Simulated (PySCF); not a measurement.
**CHFNSi: geometry relaxation (part 1 of 2)**

- system: CHFNSi, multiplicity 2, SMILES N#C[SiH]F
- method: HF/6-311+G**, UHF (PySCF 2.14.0)

The atoms were displaced at random from an optimised geometry. Figures and captions count atoms from 1; the log counts them from 0 in places.

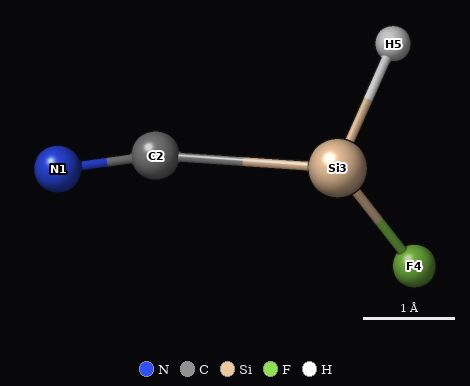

**Figure 1.** The input geometry (ball-and-stick view, seen on its broad side; atoms are numbered from 1 in the order of the input). Bond lengths as drawn: C–N 1.10 Å, C–Si 2.08 Å, F–Si 1.54 Å and H–Si 1.65 Å.

## The input (calc.py)
```python
# N#C[SiH]F
from pyscf import gto, scf
from pyscf.geomopt.geometric_solver import kernel as optimise

molecule = gto.Mole()
molecule.atom = '''
N        1.448870      -1.181080       1.500186
C        0.753929      -0.530718       0.944225
Si      -0.178597       0.192439      -0.769390
F       -1.618173      -0.263560      -1.050263
H       -0.415612       1.778784      -0.367903
'''
molecule.verbose = 3
molecule.max_memory = 1860
molecule.basis = '6-311+g**'
molecule.charge = 0
molecule.spin = 1
molecule.build()

myscf = scf.UHF(molecule)
myscf = myscf.density_fit(auxbasis='def2-universal-jkfit')
myscf.max_cycle = 100
converged, mol_eq = optimise(myscf, maxsteps=100, convergence_set='TURBOMOLE')
print('converged:', converged)
print(mol_eq.tostring())

myscf.reset(mol_eq)
molecule = mol_eq
myscf.kernel()
energy = myscf.e_tot
print('E(%s) = %.9f' % ('HF', energy))
```

Run as:
```bash
OMP_NUM_THREADS=1 python calc.py
```

## Log
```
#|     Arguments passed to driver run_optimizer():      |#
convergence_set           TURBOMOLE
customengine              <pyscf.geomopt.geometric_solver.PySCFEngine object>
maxiter                   100
----------------------------------------------------------
Custom engine selected.
Bonds will be generated from interatomic distances less than 1.20 times sum of covalent radii
15 internal coordinates being used (instead of 15 Cartesians)
Internal coordinate system (atoms numbered from 1):
Distance 1-2
Distance 2-3
Distance 3-4
Distance 3-5
Angle 1-2-3
Angle 2-3-4
Angle 2-3-5
Angle 4-3-5
Dihedral 1-2-3-4
Dihedral 1-2-3-5
Translation-X 1-5
Translation-Y 1-5
Translation-Z 1-5
Rotation-A 1-5
Rotation-B 1-5
Rotation-C 1-5
<class 'geometric.internal.Distance'> : 4
<class 'geometric.internal.Angle'> : 4
<class 'geometric.internal.Dihedral'> : 2
<class 'geometric.internal.TranslationX'> : 1
<class 'geometric.internal.TranslationY'> : 1
<class 'geometric.internal.TranslationZ'> : 1
<class 'geometric.internal.RotationA'> : 1
<class 'geometric.internal.RotationB'> : 1
<class 'geometric.internal.RotationC'> : 1
> ===== Optimization Info: ====
> Job type: Energy minimization
> Maximum number of optimization cycles: 100
> Initial / maximum trust radius (Angstrom): 0.100 / 0.300
> Convergence Criteria:
> Will converge when all 5 criteria are reached:
>  |Delta-E| < 1.00e-06
>  RMS-Grad  < 5.00e-04
>  Max-Grad  < 1.00e-03
>  RMS-Disp  < 5.00e-04
>  Max-Disp  < 1.00e-03
> === End Optimization Info ===

Geometry optimization cycle 1
Cartesian coordinates (Angstrom)
 Atom        New coordinates             dX        dY        dZ
   N   1.448870  -1.181080   1.500186    0.000000  0.000000  0.000000
   C   0.753929  -0.530718   0.944225    0.000000  0.000000  0.000000
  Si  -0.178597   0.192439  -0.769390    0.000000  0.000000  0.000000
   F  -1.618173  -0.263560  -1.050263    0.000000  0.000000  0.000000
   H  -0.415612   1.778784  -0.367903    0.000000  0.000000  0.000000

WARN: Mole.unit (angstrom) is changed to Bohr

WARN: HOMO -0.15939680122483 >= LUMO -0.15939680122483

converged SCF energy = -481.305798668366  <S^2> = 0.75893762  2S+1 = 2.0089177
--------------- DFUHF_Scanner gradients ---------------
         x                y                z
0 N    -0.0658123838     0.0568559746    -0.0621209470
1 C     0.0917051296    -0.0628115238     0.1090470908
2 Si    -0.0464160394    -0.0639222884    -0.0665605941
3 F     0.0343629596     0.0257302090     0.0027962763
4 H    -0.0138396661     0.0441476286     0.0168381740
----------------------------------------------
cycle 1: E = -481.305798668  dE = -481.306  norm(grad) = 0.224977
Step    0 : Gradient = 1.006e-01/1.557e-01 (rms/max) Energy = -481.3057986684
Hessian Eigenvalues: 2.30000e-02 5.00000e-02 5.00000e-02 ... 2.50000e-01 6.58993e-01 1.74447e+00

Geometry optimization cycle 2
Cartesian coordinates (Angstrom)
 Atom        New coordinates             dX        dY        dZ
   N   1.387787  -1.164588   1.453632   -0.061083  0.016492 -0.046554
   C   0.691249  -0.499662   0.855562   -0.062680  0.031056 -0.088663
  Si  -0.159797   0.275552  -0.687418    0.018800  0.083113  0.081972
   F  -1.564365  -0.345942  -0.992427    0.053808 -0.082382  0.057836
   H  -0.364456   1.730505  -0.372495    0.051156 -0.048279 -0.004592
converged SCF energy = -481.338202510762  <S^2> = 0.77638423  2S+1 = 2.0262125
--------------- DFUHF_Scanner gradients ---------------
         x                y                z
0 N    -0.0046461065     0.0016193160    -0.0116280596
1 C     0.0168950414    -0.0035598549     0.0338731618
2 Si    -0.0223532568    -0.0215393764    -0.0262586388
3 F     0.0131338679     0.0113738515    -0.0009589898
4 H    -0.0030295460     0.0121060638     0.0049725264
----------------------------------------------
cycle 2: E = -481.338202511  dE = -0.0324038  norm(grad) = 0.0611662
Step    1 : Displace = 1.009e-01/1.182e-01 (rms/max) Trust = 1.000e-01 (=) Grad = 2.735e-02/4.066e-02 (rms/max) E (change) = -481.3382025108 (-3.240e-02) Quality = 1.113
Hessian Eigenvalues: 2.30010e-02 5.00000e-02 5.00000e-02 ... 2.48823e-01 6.39181e-01 1.74755e+00

Geometry optimization cycle 3
Cartesian coordinates (Angstrom)
 Atom        New coordinates             dX        dY        dZ
   N   1.305187  -1.135896   1.423830   -0.082600  0.028692 -0.029802
   C   0.651502  -0.483638   0.755576   -0.039748  0.016024 -0.099986
  Si  -0.117367   0.315675  -0.653351    0.042430  0.040123  0.034067
   F  -1.507279  -0.404686  -0.910907    0.057086 -0.058744  0.081520
   H  -0.341625   1.704410  -0.358293    0.022832 -0.026095  0.014201
converged SCF energy = -481.3415234213  <S^2> = 0.79809626  2S+1 = 2.0475314
--------------- DFUHF_Scanner gradients ---------------
         x                y                z
0 N     0.0045420662    -0.0058390366    -0.0010305331
1 C    -0.0184735440     0.0209415913    -0.0176092450
2 Si     0.0083633571    -0.0047353417     0.0178679352
3 F     0.0037829698     0.0018820169     0.0015962319
4 H     0.0017851509    -0.0122492299    -0.0008243889
----------------------------------------------
cycle 3: E = -481.341523421  dE = -0.00332091  norm(grad) = 0.0416129
Step    2 : Displace = 8.910e-02/1.152e-01 (rms/max) Trust = 1.414e-01 (+) Grad = 1.861e-02/3.301e-02 (rms/max) E (change) = -481.3415234213 (-3.321e-03) Quality = 0.545
Hessian Eigenvalues: 2.29058e-02 5.00000e-02 5.00000e-02 ... 2.71281e-01 6.28313e-01 1.75216e+00

Geometry optimization cycle 4
Cartesian coordinates (Angstrom)
 Atom        New coordinates             dX        dY        dZ
   N   1.330600  -1.158409   1.454691    0.025413 -0.022513  0.030861
   C   0.679510  -0.515634   0.776179    0.028009 -0.031996  0.020603
  Si  -0.138842   0.328404  -0.660458   -0.021475  0.012729 -0.007108
   F  -1.522346  -0.405792  -0.930139   -0.015066 -0.001106 -0.019232
   H  -0.358506   1.747297  -0.383418   -0.016881  0.042887 -0.025125
converged SCF energy = -481.343576132519  <S^2> = 0.78264598  2S+1 = 2.0323838
--------------- DFUHF_Scanner gradients ---------------
         x                y                z
0 N     0.0053128700    -0.0063424835     0.0009818615
1 C    -0.0046140865     0.0065465672     0.0016042317
2 Si    -0.0024696106     0.0008976409     0.0000394178
3 F     0.0008349423    -0.0003698126    -0.0011264335
4 H     0.0009358848    -0.0007319121    -0.0014990776
----------------------------------------------
cycle 4: E = -481.343576133  dE = -0.00205271  norm(grad) = 0.0121986
Step    3 : Displace = 4.089e-02/5.231e-02 (rms/max) Trust = 1.414e-01 (=) Grad = 5.455e-03/8.332e-03 (rms/max) E (change) = -481.3435761325 (-2.053e-03) Quality = 0.931
Hessian Eigenvalues: 2.28044e-02 5.00000e-02 5.00000e-02 ... 2.64055e-01 6.29834e-01 1.74648e+00

Geometry optimization cycle 5
Cartesian coordinates (Angstrom)
 Atom        New coordinates             dX        dY        dZ
   N   1.316379  -1.145050   1.469446   -0.014221  0.013358  0.014755
   C   0.687964  -0.522694   0.753890    0.008453 -0.007059 -0.022289
  Si  -0.129868   0.325300  -0.680450    0.008974 -0.003103 -0.019992
   F  -1.524457  -0.403079  -0.918187   -0.002111  0.002713  0.011952
   H  -0.359601   1.741388  -0.367843   -0.001095 -0.005909  0.015575
converged SCF energy = -481.34403372704  <S^2> = 0.77678059  2S+1 = 2.0266036
--------------- DFUHF_Scanner gradients ---------------
         x                y                z
0 N     0.0038645343    -0.0048320122     0.0007781682
1 C    -0.0042086729     0.0053322385     0.0015046494
2 Si     0.0011710227    -0.0011199428    -0.0024247559
3 F    -0.0004380712    -0.0003649511     0.0000589841
4 H    -0.0003888128     0.0009846676     0.0000829542
----------------------------------------------
cycle 5: E = -481.344033727  dE = -0.000457595  norm(grad) = 0.00986202
Step    4 : Displace = 2.065e-02/2.526e-02 (rms/max) Trust = 2.000e-01 (+) Grad = 4.410e-03/6.958e-03 (rms/max) E (change) = -481.3440337270 (-4.576e-04) Quality = 1.498
Hessian Eigenvalues: 2.13182e-02 5.00000e-02 5.00000e-02 ... 2.82207e-01 6.30412e-01 1.67464e+00

Geometry optimization cycle 6
Cartesian coordinates (Angstrom)
 Atom        New coordinates             dX        dY        dZ
   N   1.288990  -1.119750   1.495631   -0.027390  0.025300  0.026185
   C   0.710971  -0.540432   0.710545    0.023008 -0.017738 -0.043345
  Si  -0.126515   0.327656  -0.696965    0.003353  0.002356 -0.016515
   F  -1.527431  -0.404501  -0.906070   -0.002974 -0.001422  0.012117
   H  -0.355598   1.732892  -0.346285    0.004003 -0.008497  0.021558
converged SCF energy = -481.344477974629  <S^2> = 0.76817323  2S+1 = 2.0180914
--------------- DFUHF_Scanner gradients ---------------
         x                y                z
0 N    -0.0009773474    -0.0000765368    -0.0017338310
1 C     0.0003467471     0.0002785781     0.0020008938
2 Si     0.0033764133     0.0010191975    -0.0007454402
3 F    -0.0022368858    -0.0013923349     0.0004069301
4 H    -0.0005089271     0.0001710961     0.0000714473
----------------------------------------------
cycle 6: E = -481.344477975  dE = -0.000444248  norm(grad) = 0.00534458
Step    5 : Displace = 3.403e-02/5.295e-02 (rms/max) Trust = 2.828e-01 (+) Grad = 2.390e-03/3.605e-03 (rms/max) E (change) = -481.3444779746 (-4.442e-04) Quality = 1.143
Hessian Eigenvalues: 2.05090e-02 5.00000e-02 5.00000e-02 ... 2.84111e-01 6.31354e-01 1.71339e+00

Geometry optimization cycle 7
Cartesian coordinates (Angstrom)
 Atom        New coordinates             dX        dY        dZ
   N   1.286349  -1.111860   1.502258   -0.002640  0.007890  0.006627
   C   0.717346  -0.544030   0.702502    0.006374 -0.003598 -0.008043
  Si  -0.130266   0.324767  -0.698383   -0.003751 -0.002889 -0.001418
   F  -1.531362  -0.402215  -0.910202   -0.003931  0.002286 -0.004132
   H  -0.351650   1.729202  -0.339320    0.003948 -0.003689  0.006965
converged SCF energy = -481.344523814513  <S^2> = 0.76729818  2S+1 = 2.017224
--------------- DFUHF_Scanner gradients ---------------
         x                y                z
0 N    -0.0013289480     0.0001178309    -0.0013159311
1 C     0.0013152897     0.0002503922     0.0012560879
2 Si     0.0015960667     0.0000912696    -0.0000754485
3 F    -0.0013168394    -0.0007373952     0.0000580658
4 H    -0.0002655690     0.0002779025     0.0000772258
----------------------------------------------
cycle 7: E = -481.344523815  dE = -4.58399e-05  norm(grad) = 0.00344651
Step    6 : Displace = 8.614e-03/1.103e-02 (rms/max) Trust = 3.000e-01 (+) Grad = 1.541e-03/1.874e-03 (rms/max) E (change) = -481.3445238145 (-4.584e-05) Quality = 1.290
Hessian Eigenvalues: 1.95209e-02 5.00000e-02 5.00000e-02 ... 2.58662e-01 5.77744e-01 1.66813e+00

Geometry optimization cycle 8
Cartesian coordinates (Angstrom)
 Atom        New coordinates             dX        dY        dZ
   N   1.287235  -1.109185   1.504435    0.000886  0.002675  0.002177
   C   0.718994  -0.544670   0.701103    0.001648 -0.000640 -0.001399
  Si  -0.132974   0.323434  -0.698552   -0.002708 -0.001333 -0.000169
   F  -1.533178  -0.400259  -0.913304   -0.001816  0.001956 -0.003102
   H  -0.349660   1.726545  -0.336826    0.001990 -0.002657  0.002494
converged SCF energy = -481.344532094865  <S^2> = 0.76734454  2S+1 = 2.01727
--------------- DFUHF_Scanner gradients ---------------
         x                y                z
0 N    -0.0007426607    -0.0005278859    -0.0002456936
1 C     0.0011458265     0.0009139511     0.0003346984
2 Si    -0.0001005314    -0.0000869767    -0.0000156680
3 F    -0.0002713020    -0.0001078279    -0.0000528149
4 H    -0.0000313325    -0.0001912607    -0.0000205219
----------------------------------------------
cycle 8: E = -481.344532095  dE = -8.28035e-06  norm(grad) = 0.00181514
Step    7 : Displace = 3.489e-03/4.124e-03 (rms/max) Trust = 3.000e-01 (=) Grad = 8.118e-04/1.503e-03 (rms/max) E (change) = -481.3445320949 (-8.280e-06) Quality = 1.063
Hessian Eigenvalues: 1.79087e-02 5.00000e-02 5.00000e-02 ... 2.60415e-01 5.37891e-01 1.62407e+00

Geometry optimization cycle 9
Cartesian coordinates (Angstrom)
 Atom        New coordinates             dX        dY        dZ
   N   1.287609  -1.109284   1.504177    0.000374 -0.000099 -0.000258
   C   0.718562  -0.544652   0.701290   -0.000432  0.000019  0.000187
  Si  -0.133436   0.323148  -0.698104   -0.000462 -0.000286  0.000449
   F  -1.532981  -0.400649  -0.913587    0.000197 -0.000390 -0.000283
   H  -0.349338   1.727302  -0.336921    0.000322  0.000757 -0.000095
converged SCF energy = -481.344532805641  <S^2> = 0.76755295  2S+1 = 2.0174766
--------------- DFUHF_Scanner gradients ---------------
         x                y                z
0 N    -0.0005529358    -0.0007093186     0.0000053734
1 C     0.0009207405     0.0011456519    -0.0000158475
2 Si    -0.0003547914    -0.0005346534     0.0000357169
3 F     0.0000052807    -0.0000140247    -0.0000535626
4 H    -0.0000182940     0.0001123449     0.0000283198
----------------------------------------------
cycle 9: E = -481.344532806  dE = -7.10776e-07  norm(grad) = 0.00184372
Step    8 : Displace = 6.141e-04/8.469e-04 (rms/max) Trust = 3.000e-01 (=) Grad = 8.245e-04/1.470e-03 (rms/max) E (change) = -481.3445328056 (-7.108e-07) Quality = 1.140
Hessian Eigenvalues: 1.02196e-02 4.99999e-02 5.00000e-02 ... 2.68338e-01 5.40122e-01 1.68167e+00

Geometry optimization cycle 10
Cartesian coordinates (Angstrom)
 Atom        New coordinates             dX        dY        dZ
   N   1.287923  -1.109365   1.503961    0.000313 -0.000081 -0.000216
   C   0.718130  -0.544613   0.701595   -0.000432  0.000039  0.000304
  Si  -0.133580   0.323180  -0.698084   -0.000144  0.000033  0.000020
   F  -1.532775  -0.400639  -0.913568    0.000206  0.000011  0.000019
   H  -0.349282   1.727301  -0.337048    0.000056 -0.000001 -0.000127
converged SCF energy = -481.344533534564  <S^2> = 0.76757387  2S+1 = 2.0174973
--------------- DFUHF_Scanner gradients ---------------
         x                y                z
0 N    -0.0004444240    -0.0007966448     0.0001086496
1 C     0.0007963351     0.0012177243    -0.0000884625
2 Si    -0.0005484786    -0.0005594910    -0.0000312471
3 F     0.0001997710     0.0000657466    -0.0000120925
4 H    -0.0000032035     0.0000726649     0.0000231525
----------------------------------------------
cycle 10: E = -481.344533535  dE = -7.28922e-07  norm(grad) = 0.00190626
Step    9 : Displace = 3.211e-04/5.407e-04 (rms/max) Trust = 3.000e-01 (=) Grad = 8.525e-04/1.458e-03 (rms/max) E (change) = -481.3445335346 (-7.289e-07) Quality = 1.751
Hessian Eigenvalues: 1.80831e-03 4.99996e-02 5.00000e-02 ... 2.59875e-01 7.39925e-01 1.83216e+00

Geometry optimization cycle 11
Cartesian coordinates (Angstrom)
 Atom        New coordinates             dX        dY        dZ
   N   1.289066  -1.109204   1.503315    0.001143  0.000162 -0.000645
   C   0.716401  -0.544957   0.702472   -0.001729 -0.000344  0.000877
  Si  -0.133911   0.323252  -0.698099   -0.000331  0.000071 -0.000015
   F  -1.532134  -0.400541  -0.913455    0.000641  0.000098  0.000113
   H  -0.349006   1.727315  -0.337379    0.000276  0.000014 -0.000331
converged SCF energy = -481.34453676339  <S^2> = 0.76776849  2S+1 = 2.0176903
--------------- DFUHF_Scanner gradients ---------------
         x                y                z
0 N    -0.0002254799    -0.0009084946     0.0002480337
1 C     0.0004932725     0.0012500366    -0.0001357009
2 Si    -0.0010876242    -0.0006152039    -0.0002697738
3 F     0.0007923712     0.0002971294     0.0001435315
4 H     0.0000274605    -0.0000234675     0.0000139094
----------------------------------------------
cycle 11: E = -481.344536763  dE = -3.22883e-06  norm(grad) = 0.00226594
Step   10 : Displace = 1.125e-03/1.991e-03 (rms/max) Trust = 3.000e-01 (=) Grad = 1.013e-03/1.351e-03 (rms/max) E (change) = -481.3445367634 (-3.229e-06) Quality = 1.543
Hessian Eigenvalues: 6.13380e-04 5.00000e-02 5.00000e-02 ... 2.60114e-01 9.41915e-01 1.89604e+00
```

The PySCF run behind this (5 atoms in its input) took 39 s of wall time on one thread of Arm Neoverse V2. The host was shared with other jobs.
